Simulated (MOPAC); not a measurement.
Frequency calculation of Si2H3ClF (part 1 of 2)

The run: frequency calculation of Si2H3ClF, multiplicity 2, SMILES F[Si]([SiH3])Cl. Method and program: PM3, unrestricted (MOPAC 23.2.5).

The geometry was optimised with PM3.

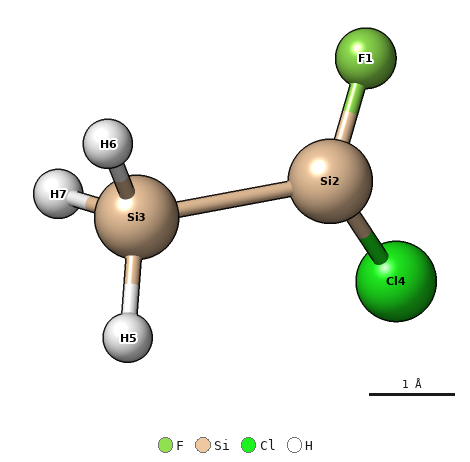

**Figure 1.** The structure (ball-and-stick view, seen at a tilt; atoms are numbered from 1 in the order of the input). Bond lengths as drawn: Cl–Si 2.04 Å, F–Si 1.58 Å, H–Si 1.49 Å and Si–Si 2.41 Å.

Input file (job.mop)
```
THERMO UHF DOUBLET FORCE PM3 AUX(PRECISION=6) THREADS=1
ClFH3Si2

F     -0.513627 1    -2.229710 1     0.969230 1
Si    -0.937625 1    -0.920411 1     0.201079 1
Si     0.589261 1     0.945355 1     0.136034 1
Cl    -1.610664 1    -1.594105 1    -1.601578 1
H     -0.075892 1     2.050979 1    -0.601482 1
H      0.862495 1     1.364521 1     1.535490 1
H      1.868174 1     0.594048 1    -0.534639 1
```

Hardware: 1 thread of Intel Xeon (Granite Rapids), 96 GiB of memory available, shared host.

Launch command:
```bash
mopac job.mop
```

What the program printed
```
MOPAC v23.2.5
PM3 CALCULATION RESULTS

 *  PM3        - The PM3 Hamiltonian to be used
 *  DOUBLET    - SPIN STATE DEFINED AS A DOUBLET
 *  UHF        - UNRESTRICTED HARTREE-FOCK CALCULATION
 *  FORCE      - FORCE CALCULATION SPECIFIED
 *  THREADS=1  - MULTI-THREADING NOT USED
 *  AUX        - OUTPUT AUXILIARY INFORMATION
 *  THERMO     - THERMODYNAMIC QUANTITIES TO BE CALCULATED
THERMO UHF DOUBLET FORCE PM3 AUX(PRECISION=6) THREADS=1
 ClFH3Si2

   ATOM   CHEMICAL          X               Y               Z
  NUMBER   SYMBOL      (ANGSTROMS)     (ANGSTROMS)     (ANGSTROMS)

     1       F         -0.51362700  *  -2.22971000  *   0.96923000  *
     2      Si         -0.93762500  *  -0.92041100  *   0.20107900  *
     3      Si          0.58926100  *   0.94535500  *   0.13603400  *
     4      Cl         -1.61066400  *  -1.59410500  *  -1.60157800  *
     5       H         -0.07589200  *   2.05097900  *  -0.60148200  *
     6       H          0.86249500  *   1.36452100  *   1.53549000  *
     7       H          1.86817400  *   0.59404800  *  -0.53463900  *

          CARTESIAN COORDINATES

    NO.       ATOM           X           Y           Z

     1         F         -0.5136     -2.2297      0.9692
     2        Si         -0.9376     -0.9204      0.2011
     3        Si          0.5893      0.9454      0.1360
     4        Cl         -1.6107     -1.5941     -1.6016
     5         H         -0.0759      2.0510     -0.6015
     6         H          0.8625      1.3645      1.5355
     7         H          1.8682      0.5940     -0.5346

           Empirical Formula: H3 F Si2 Cl  =     7 atoms

      MOLECULAR POINT GROUP   :   C1

 DOUBLET STATE CALCULATION

          UHF CALCULATION, NO. OF ALPHA ELECTRONS =   13
                           NO. OF BETA  ELECTRONS =   12

          HEAT OF FORMATION =     -99.510436 KCALS/MOLE

          CARTESIAN COORDINATE DERIVATIVES

   NUMBER  ATOM         X            Y            Z

     1       F      0.017016     0.016219    -0.011382
     2      Si     -0.019996    -0.029960     0.020223
     3      Si      0.001556     0.014020    -0.001619
     4      Cl      0.008255     0.006161    -0.004652
     5       H     -0.007525    -0.003990     0.003061
     6       H     -0.001755     0.005720    -0.005177
     7       H      0.002450    -0.008171    -0.000453

 DIPOLE           X         Y         Z       TOTAL
 POINT-CHG.     0.765     0.824    -2.190     2.461
 HYBRID        -0.797     0.620     1.061     1.465
 SUM           -0.032     1.444    -1.128     1.833

          GRADIENT NORM =   0.05418

          MOLECULAR WEIGHT =  113.65

          ROTATIONAL CONSTANTS IN CM(-1)

          A =    0.15563678   B =    0.06588124   C =    0.04851901

           PRINCIPAL MOMENTS OF INERTIA IN UNITS OF 10**(-40)*GRAM-CM**2

          A =      179.8595   B =      424.8972   C =      576.9440

          ORIENTATION OF MOLECULE IN FORCE CALCULATION

    NO.       ATOM         X         Y         Z

     1          F      -1.7957   -0.1812   -0.4624
     2         Si      -0.2196   -0.1812   -0.4624
     3         Si       0.9513    1.9273   -0.4624
     4         Cl       0.2804   -1.4867    1.0215
     5          H       2.4081    1.6378   -0.5124
     6          H       0.5439    2.6792   -1.6780
     7          H       0.6423    2.7349    0.7464

    FIRST DERIVATIVES WILL BE USED IN THE CALCULATION OF SECOND DERIVATIVES

          ESTIMATED TIME TO COMPLETE CALCULATION =        0.00 SECONDS

    FOR POINT-GROUP C1   THERE ARE   1 UNIQUE SYMMETRY FUNCTIONS.

 STEP:   1 TIME =     0.00 SECS, INTEGRAL =      0.00 TIME LEFT: 172800.00
 STEP:   2 TIME =     0.00 SECS, INTEGRAL =      0.00 TIME LEFT: 172800.00
 STEP:   3 TIME =     0.00 SECS, INTEGRAL =      0.01 TIME LEFT: 172799.99
 STEP:   4 TIME =     0.00 SECS, INTEGRAL =      0.01 TIME LEFT: 172799.99
 STEP:   5 TIME =     0.00 SECS, INTEGRAL =      0.01 TIME LEFT: 172799.99
 STEP:   6 TIME =     0.00 SECS, INTEGRAL =      0.01 TIME LEFT: 172799.99
 STEP:   7 TIME =     0.00 SECS, INTEGRAL =      0.02 TIME LEFT: 172799.98
 STEP:   8 TIME =     0.00 SECS, INTEGRAL =      0.02 TIME LEFT: 172799.98
 STEP:   9 TIME =     0.00 SECS, INTEGRAL =      0.02 TIME LEFT: 172799.98
 STEP:  10 TIME =     0.00 SECS, INTEGRAL =      0.02 TIME LEFT: 172799.98
 STEP:  11 TIME =     0.00 SECS, INTEGRAL =      0.02 TIME LEFT: 172799.98
 STEP:  12 TIME =     0.00 SECS, INTEGRAL =      0.02 TIME LEFT: 172799.98
 STEP:  13 TIME =     0.00 SECS, INTEGRAL =      0.02 TIME LEFT: 172799.98
 STEP:  14 TIME =     0.00 SECS, INTEGRAL =      0.03 TIME LEFT: 172799.97
 STEP:  15 TIME =     0.00 SECS, INTEGRAL =      0.03 TIME LEFT: 172799.97
 STEP:  16 TIME =     0.00 SECS, INTEGRAL =      0.03 TIME LEFT: 172799.97
 STEP:  17 TIME =     0.00 SECS, INTEGRAL =      0.03 TIME LEFT: 172799.97
 STEP:  18 TIME =     0.00 SECS, INTEGRAL =      0.03 TIME LEFT: 172799.97
 STEP:  19 TIME =     0.00 SECS, INTEGRAL =      0.04 TIME LEFT: 172799.96
 STEP:  20 TIME =     0.00 SECS, INTEGRAL =      0.04 TIME LEFT: 172799.96
 STEP:  21 TIME =     0.00 SECS, INTEGRAL =      0.04 TIME LEFT: 172799.96

(To convert to Hartree/Bohr^2, multiply by (10^(-21) x N x a0^2)/(4.184 x 627.51) =  0.0642)

           FORCE MATRIX IN MILLIDYNES/ANGSTROM

                  F  1      Si  2      Si  3      Cl  4       H  5       H  6
 ------------------------------------------------------------------------------
     F    1   5.849224
    Si    2   5.577338   6.570017
    Si    3   0.164935   1.287469   5.121658
    Cl    4   0.422855   1.148315   0.116889   1.452100
     H    5   0.051880   0.088739   1.970079   0.010384   2.097181
     H    6   0.014888   0.078973   1.965083   0.040319   0.186902   2.093540
     H    7   0.029611   0.133057   1.946422   0.022920   0.186870   0.187888

                  H  7
 ------------------
     H    7   2.074798

          HEAT OF FORMATION =     -99.510436 KCALS/MOLE

          ZERO POINT ENERGY      15.935 KCAL/MOL

         NOTE: SYSTEM IS NOT A GROUND STATE, THEREFORE ZERO POINT
         ENERGY IS NOT MEANINGFULL. ZERO POINT ENERGY PRINTED
         DOES NOT INCLUDE THE  1 IMAGINARY FREQUENCIES

           NORMAL COORDINATE ANALYSIS (Total motion = 1 Angstrom)

   Root No.       1         2         3         4         5         6         7         8

                 1 A       2 A       3 A       4 A       5 A       6 A       7 A       8 A

                 -21.6     104.6     170.7     233.7     324.9     403.5     410.3     437.2

           1   -0.0043   -0.0661    0.0333    0.0424   -0.0709   -0.0288   -0.0004    0.0044
           2    0.0087   -0.0541    0.1279   -0.1509    0.0177   -0.0084    0.0055   -0.0184
           3    0.0190   -0.0086    0.0408    0.1747   -0.0315   -0.0082    0.0110    0.0019
           4   -0.0043   -0.0667    0.0338    0.0462   -0.0685   -0.0212   -0.0015   -0.0011
           5    0.0028   -0.0052   -0.0808   -0.0011   -0.0116   -0.0453   -0.0002    0.0999
           6    0.0025   -0.0526   -0.0813   -0.1022   -0.0782    0.0200   -0.0505   -0.0331
           7   -0.0003    0.0372   -0.0513    0.0451    0.0517    0.0497   -0.0043    0.0031
           8    0.0006   -0.0674   -0.0332    0.0662    0.0977    0.0189    0.0053   -0.0573
           9   -0.0020    0.0591    0.0184   -0.0042   -0.0221    0.0101    0.0360   -0.0020
          10    0.0061    0.0520    0.0053   -0.0979    0.0458   -0.0006    0.0035    0.0069
          11   -0.0075    0.0941    0.0213    0.0238   -0.0850    0.0168   -0.0056   -0.0229
          12   -0.0101   -0.0097    0.0207   -0.0147    0.0901   -0.0163    0.0163    0.0261
          13    0.0119    0.0140   -0.0108    0.0518    0.0456    0.1199   -0.0270    0.0570
          14    0.0091   -0.2011    0.1717    0.0909    0.0491    0.4089   -0.0832    0.2509
          15    0.3126    0.1360    0.0768    0.0666    0.0830   -0.0595   -0.1430   -0.0055
          16    0.2262    0.1902   -0.0824    0.1050    0.1813   -0.2263   -0.1234   -0.2137
          17   -0.1480    0.0592    0.0564    0.1885    0.2895   -0.1467   -0.2824   -0.1312
          18   -0.1703    0.0873    0.0852    0.0535    0.0565   -0.0058   -0.1079    0.0236
          19   -0.2435    0.0361   -0.2344   -0.0572   -0.0304   -0.1237    0.1940   -0.2248
          20    0.1432   -0.1256   -0.2112   -0.0851   -0.0824    0.0391    0.3128   -0.1561
          21   -0.1595    0.0981    0.0919    0.0712    0.0793   -0.0456   -0.1254    0.0067

   Root No.       9        10        11        12        13        14        15

                 9 A      10 A      11 A      12 A      13 A      14 A      15 A

                 715.1     863.4     868.0     930.2    1883.9    1891.3    1910.0

           1    0.0064   -0.0049    0.0024    0.4348   -0.0000    0.0000   -0.0001
           2   -0.0014   -0.0006    0.0006   -0.0012    0.0000    0.0000    0.0000
           3    0.0010    0.0001    0.0006    0.0008    0.0000    0.0000    0.0000
           4   -0.0038    0.0019   -0.0010   -0.2996    0.0001   -0.0002    0.0001
           5    0.0048    0.0012   -0.0015   -0.0144   -0.0000    0.0001    0.0001
           6   -0.0029   -0.0011   -0.0020    0.0041   -0.0002   -0.0001   -0.0001
           7   -0.0165   -0.0139    0.0080    0.0088    0.0078   -0.0203   -0.0074
           8   -0.0297    0.0073   -0.0049    0.0179   -0.0079    0.0120   -0.0079
           9    0.0012   -0.0093   -0.0163   -0.0004   -0.0228   -0.0112    0.0033
          10   -0.0000    0.0002   -0.0000   -0.0018   -0.0000    0.0000   -0.0000
          11   -0.0017    0.0001    0.0002    0.0033   -0.0000   -0.0000   -0.0000
          12    0.0018    0.0001    0.0002   -0.0038    0.0000   -0.0000    0.0001
          13    0.0627    0.0366   -0.0029    0.0040   -0.1663    0.4517    0.3714
          14    0.3167    0.1595   -0.0879   -0.0055    0.0301   -0.0890   -0.0845
          15   -0.0098    0.2255    0.3806    0.0074   -0.0094   -0.0230   -0.0103
          16    0.1958    0.0495   -0.3392   -0.0251    0.0704    0.1211   -0.1058
          17    0.2328   -0.2090    0.1119   -0.0982   -0.1219   -0.2300    0.1728
          18    0.0785   -0.1489    0.1816   -0.0601    0.1762    0.3838   -0.2915
          19    0.1880    0.3360    0.1027   -0.0082   -0.1236   -0.0029   -0.0596
          20    0.2281   -0.1810    0.1371   -0.0901    0.3128   -0.0172    0.1289
          21   -0.1032    0.2067   -0.0680    0.0660    0.4721   -0.0458    0.2085

           MASS-WEIGHTED COORDINATE ANALYSIS (NORMAL COORDINATES)

   Root No.       1         2         3         4         5         6         7         8

                 1 A       2 A       3 A       4 A       5 A       6 A       7 A       8 A

                 -21.6     104.6     170.7     233.7     324.9     403.5     410.3     437.2

           1   -0.0328   -0.2680    0.1401    0.1297   -0.2484   -0.1809   -0.0027    0.0237
           2    0.0667   -0.2195    0.5383   -0.4619    0.0619   -0.0528    0.0376   -0.0987
           3    0.1454   -0.0351    0.1718    0.5344   -0.1104   -0.0517    0.0745    0.0102
           4   -0.0396   -0.3288    0.1727    0.1719   -0.2919   -0.1620   -0.0121   -0.0074
           5    0.0262   -0.0257   -0.4134   -0.0042   -0.0494   -0.3461   -0.0014    0.6512
           6    0.0235   -0.2593   -0.4157   -0.3803   -0.3328    0.1530   -0.4175   -0.2157
           7   -0.0027    0.1833   -0.2623    0.1678    0.2201    0.3800   -0.0356    0.0202
           8    0.0054   -0.3324   -0.1698    0.2463    0.4161    0.1449    0.0442   -0.3732
           9   -0.0187    0.2914    0.0939   -0.0158   -0.0940    0.0770    0.2978   -0.0129
          10    0.0633    0.2879    0.0307   -0.4091    0.2190   -0.0054    0.0329    0.0507
          11   -0.0782    0.5215    0.1223    0.0995   -0.4066    0.1441   -0.0517   -0.1676
          12   -0.1056   -0.0535    0.1192   -0.0613    0.4309   -0.1398    0.1513    0.1909
          13    0.0209    0.0131   -0.0105    0.0365    0.0367    0.1737   -0.0422    0.0704
          14    0.0160   -0.1879    0.1664    0.0641    0.0396    0.5923   -0.1301    0.3098
          15    0.5511    0.1270    0.0744    0.0469    0.0669   -0.0862   -0.2238   -0.0067
          16    0.3988    0.1776   -0.0799    0.0740    0.1462   -0.3278   -0.1931   -0.2638
          17   -0.2608    0.0552    0.0547    0.1329    0.2335   -0.2125   -0.4419   -0.1620
          18   -0.3002    0.0816    0.0826    0.0377    0.0455   -0.0084   -0.1688    0.0292
          19   -0.4294    0.0337   -0.2272   -0.0403   -0.0245   -0.1792    0.3036   -0.2776
          20    0.2525   -0.1173   -0.2047   -0.0599   -0.0664    0.0567    0.4895   -0.1927
          21   -0.2812    0.0916    0.0891    0.0502    0.0639   -0.0660   -0.1962    0.0083

   Root No.       9        10        11        12        13        14        15

                 9 A      10 A      11 A      12 A      13 A      14 A      15 A

                 715.1     863.4     868.0     930.2    1883.9    1891.3    1910.0

           1    0.0481   -0.0364    0.0172    0.7637   -0.0002    0.0002   -0.0008
           2   -0.0106   -0.0041    0.0040   -0.0020    0.0001    0.0000    0.0003
           3    0.0073    0.0005    0.0042    0.0014    0.0002    0.0000    0.0004
           4   -0.0349    0.0170   -0.0088   -0.6399    0.0007   -0.0014    0.0011
           5    0.0438    0.0105   -0.0134   -0.0307   -0.0003    0.0006    0.0010
           6   -0.0260   -0.0096   -0.0180    0.0088   -0.0015   -0.0007   -0.0007
           7   -0.1506   -0.1253    0.0711    0.0188    0.0626   -0.1600   -0.0676
           8   -0.2703    0.0659   -0.0436    0.0383   -0.0634    0.0945   -0.0717
           9    0.0105   -0.0838   -0.1441   -0.0008   -0.1826   -0.0884    0.0302
          10   -0.0001    0.0018   -0.0005   -0.0043   -0.0000    0.0000   -0.0000
          11   -0.0170    0.0012    0.0023    0.0079   -0.0000   -0.0000   -0.0003
          12    0.0185    0.0013    0.0018   -0.0090    0.0001   -0.0000    0.0005
          13    0.1082    0.0624   -0.0048    0.0016   -0.2526    0.6743    0.6384
          14    0.5467    0.2719   -0.1470   -0.0022    0.0457   -0.1329   -0.1452
          15   -0.0168    0.3844    0.6367    0.0030   -0.0143   -0.0343   -0.0178
          16    0.3380    0.0843   -0.5674   -0.0102    0.1070    0.1808   -0.1819
          17    0.4020   -0.3563    0.1872   -0.0397   -0.1851   -0.3433    0.2971
          18    0.1355   -0.2537    0.3037   -0.0243    0.2676    0.5729   -0.5011
          19    0.3246    0.5726    0.1719   -0.0033   -0.1878   -0.0043   -0.1024
          20    0.3938   -0.3085    0.2294   -0.0364    0.4752   -0.0257    0.2215
          21   -0.1783    0.3522   -0.1138    0.0267    0.7171   -0.0684    0.3583

          DESCRIPTION OF VIBRATIONS

 VIBRATION          1    1A          ATOM PAIR     ENERGY CONTRIBUTION    RADIAL
 FREQUENCY           -21.58         Si3 -- H 7         +33.6% (-99.9%)      0.0%
 TRANSITION DIPOLE   0.0095         Si3 -- H 6         +33.4% (-99.9%)      0.1%
 TRAVEL (Ang.)       0.0000         Si3 -- H 5         +32.6% (-99.9%)      0.0%
 REDUCED MASS        0.3325         Si2 -- Cl4          +0.2% (-99.9%)      0.0%
 EFFECTIVE MASS      5.8005
 FORCE CONSTANT     -0.0001

 VIBRATION          2    2A          ATOM PAIR     ENERGY CONTRIBUTION    RADIAL
 FREQUENCY           104.62         Si2 -- Si3         +32.7% (278.5%)      0.1%
 TRANSITION DIPOLE   0.2994         Si2 -- Cl4         +17.7% (205.1%)      0.3%
 TRAVEL (Ang.)       0.3000         Si3 -- H 5         +16.4% (197.3%)     46.7%
 REDUCED MASS        7.1618         Si3 -- H 7         +15.4% (191.0%)      0.2%
 EFFECTIVE MASS    106.5990         Si3 -- H 6         +13.5% (178.9%)     70.2%
 FORCE CONSTANT      0.0462

 VIBRATION          3    3A          ATOM PAIR     ENERGY CONTRIBUTION    RADIAL
 FREQUENCY           170.72         Si2 -- Si3         +20.9% (115.4%)      0.0%
 TRANSITION DIPOLE   0.5438         Si3 -- H 7         +19.7% (112.1%)     36.8%
 TRAVEL (Ang.)       0.2472         F 1 -- Si2         +17.9% (106.9%)      0.1%
 REDUCED MASS        6.4631         Si2 -- Cl4         +15.9% (100.6%)      0.0%
 EFFECTIVE MASS     36.2900         Si3 -- H 5         +14.9% ( 97.4%)     18.7%
 FORCE CONSTANT      0.1110         Si3 -- H 6         +10.7% ( 82.6%)      6.3%

 VIBRATION          4    4A          ATOM PAIR     ENERGY CONTRIBUTION    RADIAL
 FREQUENCY           233.69         F 1 -- Si2         +28.1% ( 82.8%)      0.2%
 TRANSITION DIPOLE   1.1375         Si2 -- Si3         +21.9% ( 73.1%)     24.1%
 TRAVEL (Ang.)       0.1989         Si2 -- Cl4         +16.9% ( 64.3%)      0.1%
 REDUCED MASS        7.2916         Si3 -- H 7         +13.8% ( 58.1%)      3.4%
 EFFECTIVE MASS     26.2925         Si3 -- H 6         +10.5% ( 50.6%)     23.2%
 FORCE CONSTANT      0.2346
```

Run time: the MOPAC run behind this (7 atoms in its input) took 0.06 s of wall time on one thread of Intel Xeon 6975P-C (Granite Rapids). The machine was shared with other jobs, which can slow a run.
